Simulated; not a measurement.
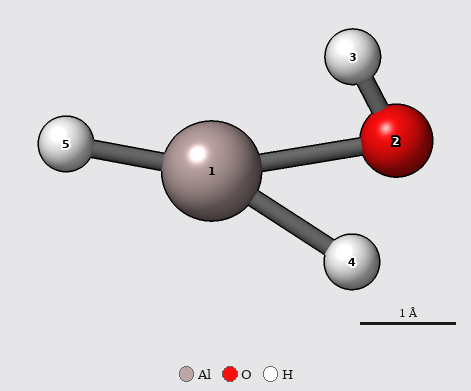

The structure as given in the input (ball-and-stick view, seen on its broad side; atoms are numbered from 1 in the order of the input). Sticks mark near contacts. Bond lengths as drawn: Al–H 1.56 to 1.76 Å, Al–O 1.98 Å and H–O 1.01 Å.

# Run report: AlH₃O, geometry relaxation

AlH₃O, computed with RHF/def2-TZVP.

The input holds or restrains some coordinates. It belongs to a series of runs on one base structure; here: pulled along the bonds that form and break, towards end A. Figures and captions count atoms from 1; the log counts them from 0 in places.

Output
```
The last accepted step is kept in [file] (removed where the run ends without a failure and the disk answers)
Engine: dft, aarch64-unknown-linux-gnu
Functional definition: HF
  exchange = exact_x
  correlation = 0
631 factors; their error is unknown
mean field evaluation 1: about -8659.8344 eV, gradient 4.2e1 eV
mean field evaluation 2: about -8660.6426 eV, gradient 4.0e1 eV
mean field evaluation 4: about -8663.5883 eV, gradient 9.0e-1 eV
mean field evaluation 8: about -8663.6044 eV, gradient 1.0e-1 eV
mean field evaluation 16: about -8659.9270 eV, gradient 4.2e1 eV
mean field -8663.69063575 eV, -318.3847584034 hartree, gradient 1.0e-5 eV, S^2 0.000000; 0 other end points of the search recorded, 0 dependent functions left out
the calculation of the forces begins
reference -8663.69063575 eV, -318.3847584034 hartree; 12, 12 occupied and 74, 74 virtual orbitals, 631 factors
relax step   1: F+E_penalty+E_count = -8663.69063575 eV  Δ(F+E_penalty+E_count) = +0.000e0 eV  max|allowed force component| = 4.404e0 eV/Å  E_restraint = 11.52452962 eV  max|allowed force component, restraints' pulls added| = 2.659e1 eV/Å  Δτ_max = 0.0000 Å  (41 SCF iters, accepted)
  distance O 1 - H 3 = 1.3803 Å
  distance Al 0 - O 1 = 1.9800 Å
  distance Al 0 - H 3 = 1.7600 Å
these checks for a lower state are left out or cut short: starts, cluster_reference, orbital_swaps, neighbouring_geometries, increment
631 factors; their error is unknown
mean field -8665.47312074 eV, -318.4502635187 hartree, gradient 2.2e-5 eV, S^2 0.000000; 0 other end points of the search recorded, 0 dependent functions left out
the calculation of the forces begins
reference -8665.47312074 eV, -318.4502635187 hartree; 12, 12 occupied and 74, 74 virtual orbitals, 631 factors
relax step   2: F+E_penalty+E_count = -8665.47312074 eV  Δ(F+E_penalty+E_count) = -1.782e0 eV  max|allowed force component| = 4.148e0 eV/Å  E_restraint = 4.26623303 eV  max|allowed force component, restraints' pulls added| = 1.785e1 eV/Å  Δτ_max = 0.1962 Å  (36 SCF iters, accepted)
  distance O 1 - H 3 = 1.7085 Å
  distance Al 0 - O 1 = 1.9346 Å
  distance Al 0 - H 3 = 1.6549 Å
these checks for a lower state are left out or cut short: starts, cluster_reference, orbital_swaps, neighbouring_geometries, increment
631 factors; their error is unknown
mean field -8666.99603305 eV, -318.5062295137 hartree, gradient 1.1e-5 eV, S^2 0.000000; 0 other end points of the search recorded, 0 dependent functions left out
the calculation of the forces begins
reference -8666.99603305 eV, -318.5062295137 hartree; 12, 12 occupied and 74, 74 virtual orbitals, 631 factors
relax step   3: F+E_penalty+E_count = -8666.99603305 eV  Δ(F+E_penalty+E_count) = -1.523e0 eV  max|allowed force component| = 3.604e0 eV/Å  E_restraint = 0.75147438 eV  max|allowed force component, restraints' pulls added| = 8.151e0 eV/Å  Δτ_max = 0.1997 Å  (35 SCF iters, accepted)
  distance O 1 - H 3 = 2.0068 Å
  distance Al 0 - O 1 = 1.8619 Å
  distance Al 0 - H 3 = 1.6056 Å
these checks for a lower state are left out or cut short: starts, cluster_reference, orbital_swaps, neighbouring_geometries, increment
631 factors; their error is unknown
mean field evaluation 32: about -8668.4435 eV, gradient 2.4e-1 eV
mean field -8668.52821150 eV, -318.5625360331 hartree, gradient 2.0e-5 eV, S^2 0.000000; 0 other end points of the search recorded, 0 dependent functions left out
the calculation of the forces begins
reference -8668.52821150 eV, -318.5625360331 hartree; 12, 12 occupied and 74, 74 virtual orbitals, 631 factors
relax step   4: F+E_penalty+E_count = -8668.52821150 eV  Δ(F+E_penalty+E_count) = -1.532e0 eV  max|allowed force component| = 4.076e0 eV/Å  E_restraint = 0.00722251 eV  max|allowed force component, restraints' pulls added| = 3.804e0 eV/Å  Δτ_max = 0.1950 Å  (35 SCF iters, accepted)
  distance O 1 - H 3 = 2.2230 Å
  distance Al 0 - O 1 = 1.7692 Å
  distance Al 0 - H 3 = 1.5740 Å
these checks for a lower state are left out or cut short: starts, cluster_reference, orbital_swaps, neighbouring_geometries, increment
631 factors; their error is unknown
mean field -8669.22341596 eV, -318.5880843260 hartree, gradient 1.4e-5 eV, S^2 0.000000; 0 other end points of the search recorded, 0 dependent functions left out
the calculation of the forces begins
reference -8669.22341596 eV, -318.5880843260 hartree; 12, 12 occupied and 74, 74 virtual orbitals, 631 factors
relax step   5: F+E_penalty+E_count = -8669.22341596 eV  Δ(F+E_penalty+E_count) = -6.952e-1 eV  max|allowed force component| = 3.650e0 eV/Å  E_restraint = 0.19845437 eV  max|allowed force component, restraints' pulls added| = 2.023e0 eV/Å  Δτ_max = 0.1920 Å  (34 SCF iters, accepted)
  distance O 1 - H 3 = 2.3126 Å
  distance Al 0 - O 1 = 1.7303 Å
  distance Al 0 - H 3 = 1.5448 Å
these checks for a lower state are left out or cut short: starts, cluster_reference, orbital_swaps, neighbouring_geometries, increment
631 factors; their error is unknown
mean field -8669.28020413 eV, -318.5901712527 hartree, gradient 2.1e-5 eV, S^2 0.000000; 0 other end points of the search recorded, 0 dependent functions left out
the calculation of the forces begins
reference -8669.28020413 eV, -318.5901712527 hartree; 12, 12 occupied and 74, 74 virtual orbitals, 631 factors
relax step   6: F+E_penalty+E_count = -8669.28020413 eV  Δ(F+E_penalty+E_count) = -5.679e-2 eV  max|allowed force component| = 2.548e0 eV/Å  E_restraint = 0.17023498 eV  max|allowed force component, restraints' pulls added| = 1.070e0 eV/Å  Δτ_max = 0.1234 Å  (27 SCF iters, accepted)
  distance O 1 - H 3 = 2.2978 Å
  distance Al 0 - O 1 = 1.7228 Å
  distance Al 0 - H 3 = 1.5410 Å
these checks for a lower state are left out or cut short: starts, cluster_reference, orbital_swaps, neighbouring_geometries, increment
631 factors; their error is unknown
mean field -8669.35573713 eV, -318.5929470390 hartree, gradient 1.5e-5 eV, S^2 0.000000; 0 other end points of the search recorded, 0 dependent functions left out
the calculation of the forces begins
reference -8669.35573713 eV, -318.5929470390 hartree; 12, 12 occupied and 74, 74 virtual orbitals, 631 factors
relax step   7: F+E_penalty+E_count = -8669.35573713 eV  Δ(F+E_penalty+E_count) = -7.553e-2 eV  max|allowed force component| = 1.731e0 eV/Å  E_restraint = 0.15429829 eV  max|allowed force component, restraints' pulls added| = 5.305e-1 eV/Å  Δτ_max = 0.1376 Å  (35 SCF iters, accepted)
  distance O 1 - H 3 = 2.2866 Å
  distance Al 0 - O 1 = 1.7174 Å
  distance Al 0 - H 3 = 1.5377 Å
these checks for a lower state are left out or cut short: starts, cluster_reference, orbital_swaps, neighbouring_geometries, increment
631 factors; their error is unknown
mean field -8669.35246462 eV, -318.5928267767 hartree, gradient 2.1e-5 eV, S^2 0.000000; 0 other end points of the search recorded, 0 dependent functions left out
the calculation of the forces begins
reference -8669.35246462 eV, -318.5928267767 hartree; 12, 12 occupied and 74, 74 virtual orbitals, 631 factors
relax step   8: F+E_penalty+E_count = -8669.35246462 eV  Δ(F+E_penalty+E_count) = +3.273e-3 eV  max|allowed force component| = 1.580e0 eV/Å  E_restraint = 0.14250687 eV  max|allowed force component, restraints' pulls added| = 3.165e-1 eV/Å  Δτ_max = 0.0716 Å  (28 SCF iters, accepted)
  distance O 1 - H 3 = 2.2781 Å
  distance Al 0 - O 1 = 1.7136 Å
  distance Al 0 - H 3 = 1.5386 Å
these checks for a lower state are left out or cut short: starts, cluster_reference, orbital_swaps, neighbouring_geometries, increment
631 factors; their error is unknown
mean field evaluation 64: about -8669.2245 eV, gradient 3.8e0 eV
mean field -8669.34528085 eV, -318.5925627780 hartree, gradient 1.6e-5 eV, S^2 0.000000; 0 other end points of the search recorded, 0 dependent functions left out
the calculation of the forces begins
reference -8669.34528085 eV, -318.5925627780 hartree; 12, 12 occupied and 74, 74 virtual orbitals, 631 factors
relax step   9: F+E_penalty+E_count = -8669.34528085 eV  Δ(F+E_penalty+E_count) = +7.184e-3 eV  max|allowed force component| = 1.611e0 eV/Å  E_restraint = 0.12597813 eV  max|allowed force component, restraints' pulls added| = 5.445e-2 eV/Å  Δτ_max = 0.0501 Å  (28 SCF iters, accepted)
  distance O 1 - H 3 = 2.2733 Å
  distance Al 0 - O 1 = 1.7170 Å
  distance Al 0 - H 3 = 1.5395 Å
```

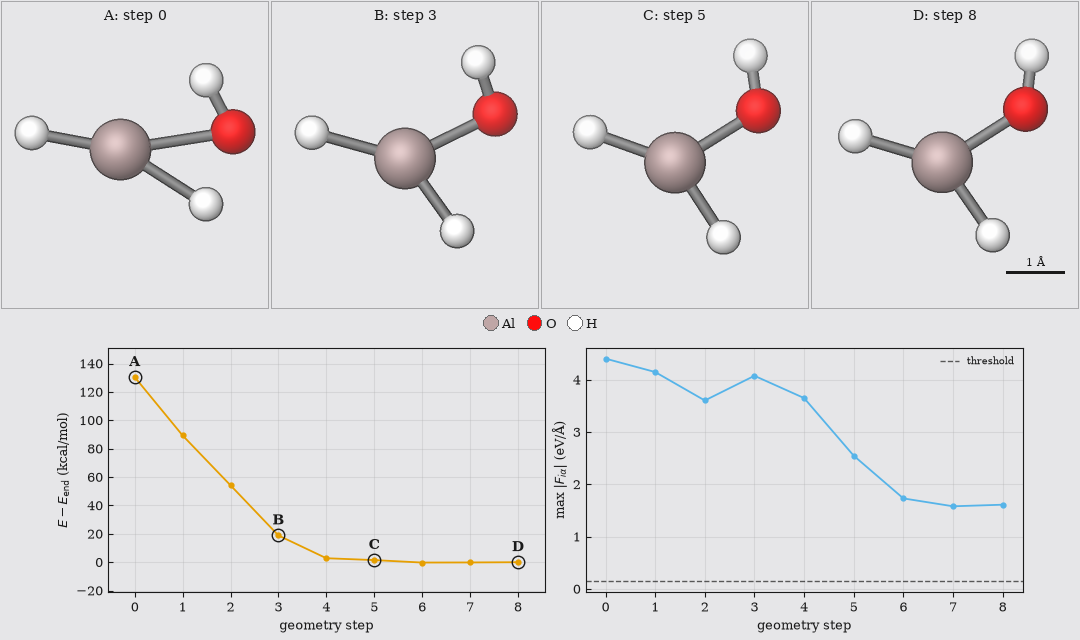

Frames of the restrained relaxation (ball-and-stick view, seen at a tilt) above the curves, on which the letters mark them (the first geometry is step 0 here and step 1 in the log).

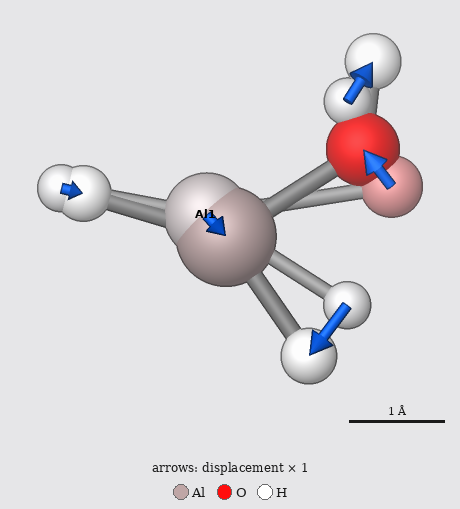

Start (faint) and end (solid) with the displacements as blue arrows, at true length (ball-and-stick view, seen at a tilt). The two geometries are laid on each other by the best rigid fit. Over 8 geometry steps the energy falls by 130.4 kcal/mol. Largest force component: 4.4 eV/Å at the start, 1.6 eV/Å at the end. The largest move after the best rigid fit is that of H4, 0.67 Å. By element the largest moves are H 0.67 Å, O 0.50 Å, Al 0.30 Å. Among the contacts that change: Al1–O2 1.980 → 1.717 Å, Al1–H4 1.760 → 1.539 Å, O2–H3 1.010 → 0.940 Å, Al1–H5 1.560 → 1.569 Å. Among the angles that change: Al1–O2–H3 71.2° → 129.4°, O2–Al1–H4 42.8° → 88.4°, O2–Al1–H5 159.9° → 130.5°. (Atoms are counted from 1 in the order of the input.)

```
631 factors; their error is unknown
mean field -8669.34528085 eV, -318.5925627780 hartree, gradient 1.5e-5 eV, S^2 0.000000; 1 other end points of the search recorded, 0 dependent functions left out
the calculation of the forces begins
reference -8669.34528085 eV, -318.5925627780 hartree; 12, 12 occupied and 74, 74 virtual orbitals, 631 factors
Total energy: -8669.34528085 eV, -318.5925627780 hartree
Atom 0 at     0.304713    -0.004118    -0.041808 Å, force     1.109362    -0.106630     1.610809 eV/Å
Atom 1 at     0.791749    -0.140964     1.598973 Å, force    -1.367844    -0.042988    -0.056874 eV/Å
Atom 2 at     0.265588    -0.229907     2.372269 Å, force     0.005765    -0.002669    -0.015761 eV/Å
Atom 3 at     1.791534     0.091151    -0.429449 Å, force     0.231698     0.153145    -1.544898 eV/Å
Atom 4 at    -1.127484     0.002439    -0.682584 Å, force     0.021019    -0.000857     0.006724 eV/Å
Dipole moment:    -0.471734    -0.013614    -0.038619 e Å
```

Trajectory as extended XYZ (Å, eV, eV/Å), 9 frames, from step=1 to step=9
```
5
Properties=species:S:1:pos:R:3:forces:R:3 step=1 energy=-8663.69064
Al    0.0000    0.0000    0.0000    4.2786   0.4076  -0.9630
O     1.2704    0.0000    1.5187   -4.4040   0.0376   1.5854
H     0.3609   -0.2814    1.8559    1.8539  -0.1728   1.1890
H     1.7458    0.0000    0.2228   -0.8429  -0.2825  -2.4656
H    -1.3510    0.0000   -0.7800   -0.8854   0.0102   0.6542
5
Properties=species:S:1:pos:R:3:forces:R:3 step=2 energy=-8665.47312
Al    0.1060    0.0064    0.0181    4.1478   0.5584   0.3340
O     1.1736    0.0189    1.6314   -3.8566   0.3392  -0.4668
H     0.3285   -0.3030    1.8990   -0.4136  -0.7542   2.8021
H     1.7609   -0.0039    0.0272   -0.5155  -0.1034  -3.7027
H    -1.3429    0.0002   -0.7583    0.6379  -0.0399   1.0334
5
Properties=species:S:1:pos:R:3:forces:R:3 step=3 energy=-8666.99603
Al    0.1977    0.0179    0.0557    3.0364   0.5409   0.5774
O     1.0673    0.0361    1.7020   -1.1799   1.1827  -2.6978
H     0.2879   -0.3265    1.9661   -2.6889  -1.6831   3.6036
H     1.7870   -0.0077   -0.1707   -0.4809  -0.0149  -2.6544
H    -1.3138   -0.0012   -0.7357    1.3134  -0.0256   1.1712
5
Properties=species:S:1:pos:R:3:forces:R:3 step=4 energy=-8668.52821
Al    0.2889    0.0366    0.0521    1.7679   0.3222   0.6347
O     0.9592    0.0737    1.6890   -4.0756  -1.1913  -0.4637
H     0.1960   -0.3803    2.0989    1.4831   0.8150   0.8135
H     1.8060   -0.0094   -0.3647   -0.2763   0.0518  -1.7839
H    -1.2240   -0.0019   -0.6579    1.1009   0.0024   0.7995
5
Properties=species:S:1:pos:R:3:forces:R:3 step=5 energy=-8669.22342
Al    0.3470    0.0455   -0.0086    1.5192  -0.3168   1.3899
O     0.8806   -0.0918    1.6317   -3.6501  -0.4237   0.8526
H     0.1035   -0.2668    2.2147    2.0233   0.4206  -0.7148
H     1.8192    0.0614   -0.4763    0.0968   0.2273  -1.5004
H    -1.1242   -0.0297   -0.5441    0.0109   0.0925  -0.0273
5
Properties=species:S:1:pos:R:3:forces:R:3 step=6 energy=-8669.28020
Al    0.3478   -0.0758   -0.0310    1.2974   0.5291   1.4893
O     0.8514   -0.0962    1.6163   -2.5476  -0.5557   0.4612
H     0.1359   -0.2420    2.2434    1.0698   0.2377  -0.2791
H     1.8162    0.1121   -0.4587    0.1886  -0.0244  -1.5615
H    -1.1252    0.0205   -0.5526   -0.0082  -0.1867  -0.1098
5
Properties=species:S:1:pos:R:3:forces:R:3 step=7 energy=-8669.35574
Al    0.3295   -0.0336   -0.0535    0.8522   0.1487   1.6790
O     0.7968   -0.1195    1.5969   -1.7313  -0.2685   0.4498
H     0.2248   -0.2386    2.3484    0.4588   0.1207  -0.5305
H     1.8118    0.0991   -0.4405    0.2485   0.0787  -1.5467
H    -1.1368    0.0112   -0.6339    0.1718  -0.0796  -0.0516
5
Properties=species:S:1:pos:R:3:forces:R:3 step=8 energy=-8669.35246
Al    0.3149   -0.0186   -0.0467    0.9661  -0.0923   1.5805
O     0.7878   -0.1903    1.5915   -1.1410   0.0585  -0.2437
H     0.2562   -0.1901    2.3602   -0.1600  -0.1035   0.2418
H     1.8001    0.1124   -0.4268    0.2432   0.1440  -1.5544
H    -1.1329    0.0052   -0.6608    0.0918  -0.0067  -0.0241
5
Properties=species:S:1:pos:R:3:forces:R:3 step=9 energy=-8669.34528
Al    0.3047   -0.0041   -0.0418    1.1094  -0.1066   1.6108
O     0.7917   -0.1410    1.5990   -1.3678  -0.0430  -0.0569
H     0.2656   -0.2299    2.3723    0.0058  -0.0027  -0.0158
H     1.7915    0.0912   -0.4294    0.2317   0.1531  -1.5449
H    -1.1275    0.0024   -0.6826    0.0210  -0.0009   0.0067
```

The run was set up as follows.

The input
```yaml
crystal:
  periodic: [false, false, false]
  atoms:
    - { symbol: Al, position_ang: [0.0, 0.0, 0.0] }
    - { symbol: O, position_ang: [1.2704, 0.0, 1.5187] }
    - { symbol: H, position_ang: [0.3609, -0.2814, 1.8559] }
    - { symbol: H, position_ang: [1.7458, 0.0, 0.2228] }
    - { symbol: H, position_ang: [-1.351, 0.0, -0.78] }
basis:
  gaussian: { orbitals: def2-TZVP }
hamiltonian:
  xc: hf
relax:
  f_tol: 0.15
  max_steps: 25
  restrain:
    - { distance: [1, 3], at: 2.21, k: 30.0 }
    - { distance: [0, 1], at: 1.78, k: 30.0 }
    - { distance: [0, 3], at: 1.56, k: 30.0 }
```

Run as:
```bash
dft run input.yaml --threads 1 --pin off --max-ram 2048MiB --backend cpu --events-out ev --progress --plain --runs-dir out
```

Key numbers

| quantity | value |
| --- | --- |
| outcome | converged under the restraints of the input |
| total energy | −8669.3453 eV |
| mean-field energy | −8669.3453 eV |
| largest force (length of the vector) at the end, held atoms and coordinates included | 1.959 eV/Å |
| hardware | 1 thread of Arm Neoverse V1, 24 GiB of memory available, shared host |
| wall time | 6.7 s |
| peak memory | 0.12 GiB |
